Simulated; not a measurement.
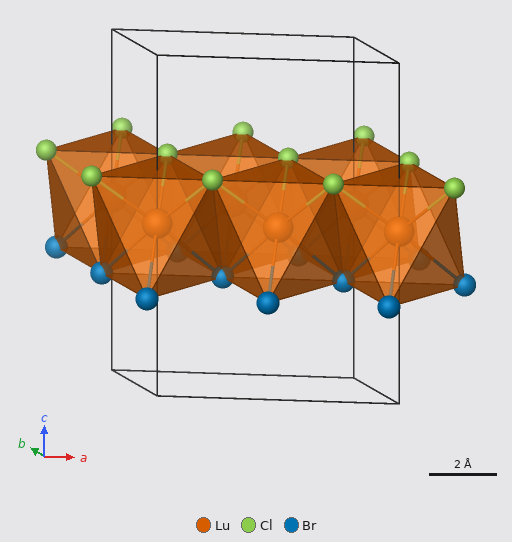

The structure as given in the input (polyhedral view of the 2 × 1 repeat of the cell, with the vacuum cut short, seen slightly off an axis; polyhedra are completed across the faces of the cell).

LuBrCl: single-point calculation

The run: single-point calculation of LuBrCl (slab, 3 atoms in the cell). Method and program: DFT, r2SCAN, plane waves, PAW, no spin polarisation.

Figures and captions count atoms from 1; the log counts them from 0 in places.

**Input file**
```yaml
crystal:
  lattice:
    - [3.654839715, 0.0, 0.0]
    - [-1.8274198575, 3.1651840399, 0.0]
    - [0.0, 0.0, 32.0]
  atoms:
    - { symbol: Lu, position: [0.0, 0.0, 0.5019478667] }
    - { symbol: Cl, position: [0.3333333333, 0.6666666667, 0.5531838797] }
    - { symbol: Br, position: [0.6666666667, 0.3333333333, 0.4448682536] }
  periodic: [true, true, false]
basis:
  ecutwfc: 500
kpoints:
  mp_grid: { grid: [15, 15, 1] }
hamiltonian:
  xc: r2scan
scf:
  occupations: { method: tetrahedron }
  mixing: { algorithm: anderson, beta: 0.1 }
output:
  forces: true
  eigenvalues: true
  stress: true
```

Hardware: 4 threads of Intel Xeon @ 2.60GHz (Ice Lake), 24 GiB of memory available, shared host.

Run as:
```bash
dft run input.yaml --threads 4 --pin off --max-ram 10240MiB --backend cpu --events-out ev --progress --plain --runs-dir out
```

**What the program printed**
```
Warning: output.forces, output.stress, relax.cell or npt_langevin: where a Kohn–Sham band that disperses or a degenerate level is filled in part under the method tetrahedron, the forces or the stress that this run publishes need not agree with its energy (scf.occupations.method in the input reference, under Limitations); prefer a smearing scheme for the forces or the stress
Engine: dft, x86_64-unknown-linux-gnu
Pseudopotentials: kind: paw
Pseudopotential: Lu, paw, valence charge 25, recommended cutoff 500 eV (meta_gga), Lu.paw
Pseudopotential: Cl, paw, valence charge 7, recommended cutoff 500 eV (meta_gga), Cl.paw
Pseudopotential: Br, paw, valence charge 7, recommended cutoff 500 eV (meta_gga), Br.paw
Functional definition: r2SCAN
  parameter k0 = 0.174
  parameter k1 = 0.065
  parameter a1 = 4.9479
  exchange = r2scan_x(k0 = k0, k1 = k1, a1 = a1)
  correlation = r2scan_c
Crystal: 3 atoms, lattice volume = 370.184 Å³
Basis set: ecut = 500 eV, 9489 PW (Γ), exchange–correlation on 108×108×960 points (64 copies of the dense FFT grid, shifted against one another)
Bands: 24, of which v1, the nominal top of the filled ones, is band 20 counted from 1 (19 counted from 0)
Symmetry: 6 space group operations
Space group: P3m1 (ITA 156), of the structure as read, at distance tolerance 7.2e-5 Å
k-points: 27 of 225 (time reversal used)
Non-local potential: Lu, projectors of the file, l = 0: 3, l = 1: 2, l = 2: 2, l = 3: 3
Non-local potential: Cl, projectors of the file, l = 0: 2, l = 1: 2, l = 2: 2
Non-local potential: Br, projectors of the file, l = 0: 2, l = 1: 2, l = 2: 2
PAW form: soft (Blöchl's): semilocal exchange-correlation on the pseudo side does not see the compensation charge
PAW frozen core: Lu, regenerated for the run's functional (the file was generated under x = pbe(κ = 0.804, μ = 0.2195149727645171), c = pbe(β = 0.06672455060314922))
PAW frozen core: Cl, regenerated for the run's functional (the file was generated under x = pbe(κ = 0.804, μ = 0.2195149727645171), c = pbe(β = 0.06672455060314922))
PAW frozen core: Br, regenerated for the run's functional (the file was generated under x = pbe(κ = 0.804, μ = 0.2195149727645171), c = pbe(β = 0.06672455060314922))
PAW one-centre angular grid: Lu, 974 points (default); XC on 160 Gauss nodes
PAW one-centre angular grid: Cl, 302 points (default); XC on 160 Gauss nodes
PAW one-centre angular grid: Br, 302 points (default); XC on 160 Gauss nodes
Initial density: superposition of atomic densities (neutral atoms: chi_scale 0, normalization atom), corrected by the library's trained network
Initial wavefunctions: pseudopotential atomic-orbital guess
Functional: x = r2scan, c = r2scan; τ floored in thin density (d = 2e-4 eV/Å³)
SCF iter   1: F=—  HF=-18625.567092 eV  |F-HF|=—  |Δ(HF+E_count)|=         —  Δρ=3.58e-3  dr2=6.38e-2  dr2_τ=2.22e-2  ethr=1.77e-3  ⟨swp⟩=14.8  Hψ=5342  notcnv=0
preconditioner: auto → none  [metal: no gap  n_scr=18 (ndim 8)  ℏωp=10.7 eV  f_vac=0.781  sad-step TF]
SCF iter   2: F=—  HF=-18625.601533 eV  |F-HF|=—  |Δ(HF+E_count)|=   3.44e-2  Δρ=3.00e-3  dr2=5.44e-2  dr2_τ=1.67e-3  ethr=1.63e-4  ⟨swp⟩=3.5  Hψ=1607  notcnv=0  defer=9  κ⁻¹=1.0e0(r=1)
SCF iter   3: F=—  HF=-18625.586621 eV  |F-HF|=—  |Δ(HF+E_count)|=   1.49e-2  Δρ=2.18e-3  dr2=2.55e-2  dr2_τ=1.02e-3  ethr=1.39e-4  ⟨swp⟩=2.6  Hψ=1198  notcnv=0  defer=9  κ⁻¹=1.3e-1(r=2)
SCF iter   4: F=—  HF=-18625.584484 eV  |F-HF|=—  |Δ(HF+E_count)|=   2.14e-3  Δρ=1.49e-3  dr2=3.86e-3  dr2_τ=1.68e-4  ethr=6.53e-5  ⟨swp⟩=4.0  Hψ=1622  notcnv=0  defer=9  κ⁻¹=4.6e-4(r=3)
SCF iter   5: F=—  HF=-18625.583199 eV  |F-HF|=—  |Δ(HF+E_count)|=   1.29e-3  Δρ=1.09e-3  dr2=2.12e-3  dr2_τ=9.16e-5  ethr=9.91e-6  ⟨swp⟩=3.2  Hψ=1600  notcnv=0  defer=9  κ⁻¹=3.2e-4(r=4)
SCF iter   6: F=—  HF=-18625.583834 eV  |F-HF|=—  |Δ(HF+E_count)|=   6.35e-4  Δρ=6.34e-4  dr2=8.47e-4  dr2_τ=4.68e-5  ethr=5.43e-6  ⟨swp⟩=3.6  Hψ=1437  notcnv=0  defer=9  κ⁻¹=1.3e-4(r=5)
SCF iter   7: F=—  HF=-18625.584247 eV  |F-HF|=—  |Δ(HF+E_count)|=   4.14e-4  Δρ=2.85e-4  dr2=1.56e-4  dr2_τ=4.86e-5  ethr=2.17e-6  ⟨swp⟩=4.6  Hψ=1541  notcnv=0  defer=9  κ⁻¹=2.1e-5(r=6)
SCF iter   8: F=—  HF=-18625.584455 eV  |F-HF|=—  |Δ(HF+E_count)|=   2.07e-4  Δρ=1.31e-4  dr2=4.72e-5  dr2_τ=8.97e-6  ethr=4.01e-7  ⟨swp⟩=5.2  Hψ=1616  notcnv=0  defer=9  κ⁻¹=4.7e-6(r=7)
SCF iter   9: F=—  HF=-18625.584506 eV  |F-HF|=—  |Δ(HF+E_count)|=   5.08e-5  Δρ=1.15e-4  dr2=3.52e-5  dr2_τ=1.97e-6  ethr=1.21e-7  ⟨swp⟩=2.7  Hψ=1269  notcnv=0  defer=9  κ⁻¹=8.3e-6(r=7)
SCF iter  10: F=—  HF=-18625.584516 eV  |F-HF|=—  |Δ(HF+E_count)|=   1.03e-5  Δρ=7.16e-5  dr2=1.11e-5  dr2_τ=1.53e-6  ethr=9.03e-8  ⟨swp⟩=5.0  Hψ=1614  notcnv=0  defer=9  κ⁻¹=2.9e-6(r=7)
SCF iter  11: F=—  HF=-18625.584529 eV  |F-HF|=—  |Δ(HF+E_count)|=   1.30e-5  Δρ=3.12e-5  dr2=2.46e-6  dr2_τ=7.43e-7  ethr=2.84e-8  ⟨swp⟩=5.6  Hψ=1643  notcnv=0  defer=9  κ⁻¹=2.8e-6(r=7)
SCF iter  12: F=—  HF=-18625.584527 eV  |F-HF|=—  |Δ(HF+E_count)|=   1.89e-6  Δρ=2.06e-5  dr2=9.80e-7  dr2_τ=4.21e-8  ethr=6.31e-9  ⟨swp⟩=3.9  Hψ=1562  notcnv=0  defer=9  κ⁻¹=6.4e-6(r=7)
SCF iter  13: F=—  HF=-18625.584527 eV  |F-HF|=—  |Δ(HF+E_count)|=   3.86e-8  Δρ=1.38e-5  dr2=4.21e-7  dr2_τ=9.43e-8  ethr=2.51e-9  ⟨swp⟩=3.9  Hψ=1619  notcnv=0  defer=9  κ⁻¹=2.6e-5(r=7)
SCF iter  14: F=-18625.584527 eV  HF=-18625.584527 eV  |F-HF|=1.03e-7  |Δ(HF+E_count)|=   2.28e-7  Δρ=4.68e-6  dr2=5.16e-8  dr2_τ=3.11e-9  ethr=2.56e-10  ⟨swp⟩=7.6  Hψ=4339  notcnv=0
SCF 1 converged in 14 iterations: F = -18625.584527 eV  dr2 = 5.16e-8
  greatest PAW one-centre occupation: 0.996 electrons in one spin orbital (limit 2), on the Lu atom at site 0 (counted from 0), in its partial waves of l = 0
```

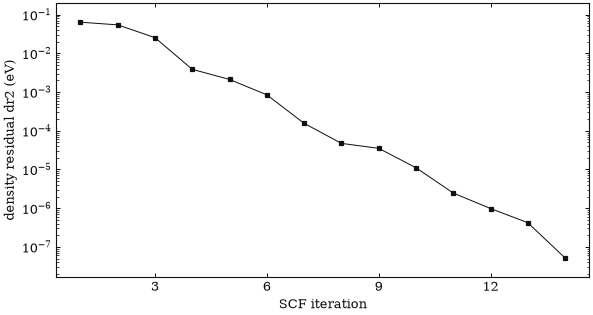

Convergence of the self-consistent field: density residual dr2 against the SCF iteration. The residual falls at every step.

```
SCF converged after 14 iterations
Stability not checked: this state was not tested for a lower state beside it, because cold or Methfessel-Paxton smearing, or corrected tetrahedra, fill the levels in a way that the test cannot read (fill_not_monotonic; see scf.lower_state_search)
Free energy (F): -18625.584527 eV
Harris-Foulkes:  -18625.584527 eV  (|F-HF|=1.03e-7)
Internal energy: -18625.584527 eV  (E = F + TS)
E sigma→0 (E₀):  -18625.584527 eV
Fermi energy:    -3.090372 eV
--- Per-component energies (eV) ---
  E_band       = -660.770562
  E_kinetic    = 718.004535
  E_local      = -87122.250971  (includes V_loc(G=0)·N_el)
  E_nonlocal   = 668.251008
  E_hartree    = 42616.433601
  E_xc         = -570.902477
  E_vxc        = -543.445159  (∫ρ·V_xc dr)
  E_paw        = -10320.283001  (= ΣΔE_a)
  E_vpaw       = 356.990844  (= ΣTr[D̂ρ^β])
  E_aug_tail   = 0.000052  (compensation charges beyond the density's cutoff)
  E_vtau       = 28.828326  (kinetic-family band-sum trace: ∫τ·v_τ [+ j·A + Jᵃ·Aᵃ] dr)
  E_ewald      = 35384.779802
  E_core_change = 0.382923  (= ΣΔE_core)
  E_smearing   = -0.000000  (= −TS)
  E_closure    = 0.000000  (closes the sum)
  Σ components = -18625.584527   (vs F -18625.584527, Δ=0.00e0)
--- Forces (eV/Å), atoms counted from 1 ---
  atom   1  Lu     0.00000000     0.00000000     0.01734785
  atom   2  Cl    -0.00000000     0.00000000    -0.16102765
  atom   3  Br     0.00000000     0.00000000     0.14366712
  max |Σ_I F_I| component: 1.27e-5 eV/Å
--- 2D stress c σ (N/m, compression-positive) ---
        0.365347       0.000000       0.000000
       -0.000000       0.365347       0.000000
        0.000000       0.000000       0.000000
  P = ½ c Tr σ = 0.3653 N/m
--- Band table (eV; the first three rows and the last of 27) ---
  k-point 0: bands = ["-62.4930", "-32.6593", "-32.4991", "-32.4991", "-22.2985", "-21.5846", "-11.1199", "-9.9691", "-9.8347", "-9.8347", "-9.6448", "-9.6166", "-9.6166", "-9.5913", "-9.0562", "-9.0562", "-8.8329", "-7.5864", "-7.5864", "-3.0129", "-1.8827 (-1.8827°)", "-1.8827 (-1.8827°)", "-1.5059", "-0.1660"]
  k-point 1: bands = ["-62.4926", "-32.6559", "-32.5114", "-32.5016", "-22.2755", "-21.5734", "-11.0720", "-9.9810", "-9.8462", "-9.8342", "-9.6434", "-9.6183", "-9.6178", "-9.5970", "-9.1925", "-9.0582", "-8.7607", "-7.7676", "-7.6289", "-2.9722", "-2.0037 (-2.0037°)", "-1.7970 (-1.7970°)", "-1.3131", "-0.3875"]
  k-point 2: bands = ["-62.4913", "-32.6465", "-32.5461", "-32.5088", "-22.2124", "-21.5391", "-10.9382", "-10.0354", "-9.8742", "-9.8331", "-9.6397", "-9.6247", "-9.6235", "-9.6093", "-9.3962", "-9.0686", "-8.7309", "-8.2078", "-7.7412", "-2.9009", "-2.2340", "-1.5509 (-1.5509°)", "-0.8868", "-0.4181"]
  k-point 26: bands = ["-62.4817", "-32.6927", "-32.6840", "-32.5712", "-21.8242", "-21.1109", "-10.5679", "-10.5215", "-10.0856", "-9.9449", "-9.7112", "-9.7010", "-9.6095", "-9.5936", "-9.5858", "-9.5746", "-9.4344", "-9.4302", "-9.1432", "-1.9300", "-1.8435", "-0.6504", "0.9167", "1.0476"]
  ° read free of the cell's end (the report's vacuum.weakly_bound_levels)
```

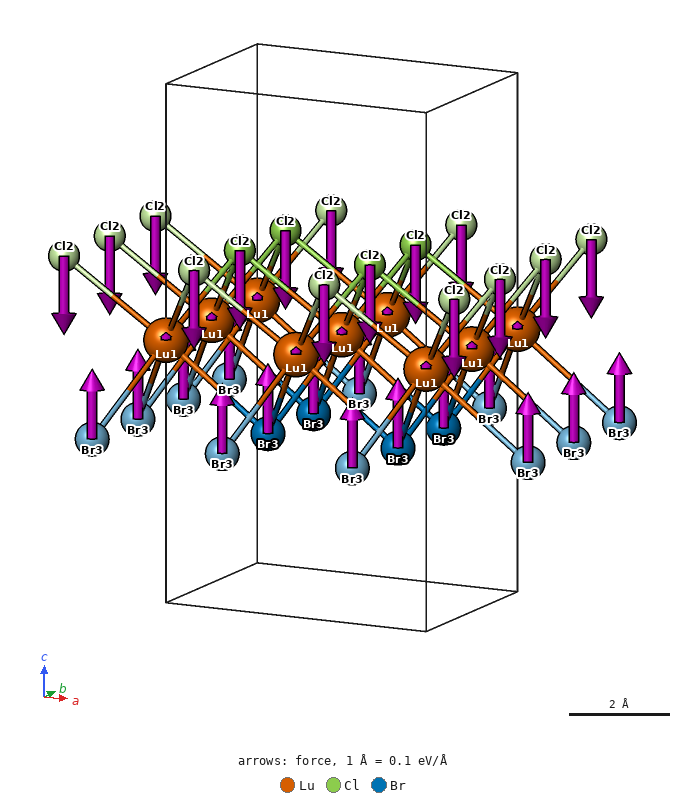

Forces on the atoms as pink arrows (ball-and-stick view of the 2 × 2 repeat of the cell, with the vacuum cut short, seen slightly off an axis; neighbours outside the cell are drawn fainter; atoms are numbered from 1 in the order of the input). The largest act on Cl2 (0.16 eV/Å); Br3 (0.14 eV/Å). The geometry is not a stationary point of this energy.

**Summary**

```csv
quantity,value
outcome,converged
electrons treated,39
free energy,−18625.5845 eV
Fermi energy,−3.090 eV
gap on the k-point mesh,none (metallic)
largest force (length of the vector),0.161 eV/Å
wall time,16 s (CPU time 61 s)
peak memory,1.3 GiB
```

Settings chosen away from the usual ones: scf.mixing.algorithm set to anderson; scf.mixing.beta set to 0.1; scf.occupations.width removed; scf.occupations.method set to tetrahedron (from gaussian). Warnings of the run: forces and stress from tetrahedron occupations may miss the slope of the energy. The cell holds an odd number of electrons but the run has no spin polarisation, so it comes out as a metal.
